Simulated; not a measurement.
# Relaxation around As on the Al site in AlN

As on the Al site in AlN, a crystal with space group F4̄3m: charge state +1, in a supercell of 54 atoms whose total spin moment was set to 1 μB. The atoms were relaxed with r²SCAN.

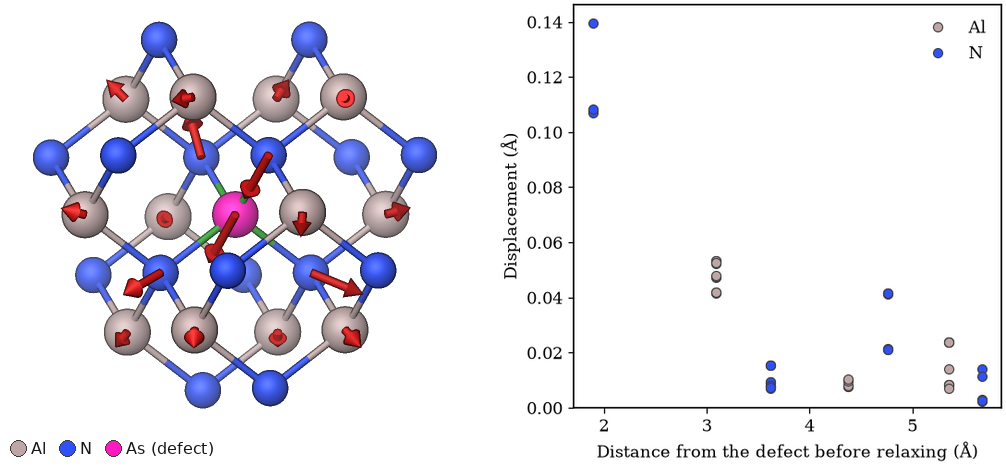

Left: the surroundings of the defect before relaxing, with arrows 10 times as long as the displacements. Right: how far each other atom moves.

The nearest neighbours of the As atom are four N. Their distance from it grows from 1.89 to 1.94 Å on average. As itself leaves the site's centre by 0.15 Å. The largest displacement of another atom is 0.14 Å; beyond 4.6 Å, half the shortest distance between a defect and its periodic image, no atom moves by more than 0.05 Å.

Cost of the run (relaxation of atoms, r2SCAN, spin-polarised, Al26AsN27, 54 atoms, charge +1, k-mesh 1×1×1, cutoff 500 eV): 2.2 min of wall time on 4 threads of Arm Neoverse V2, shared host.
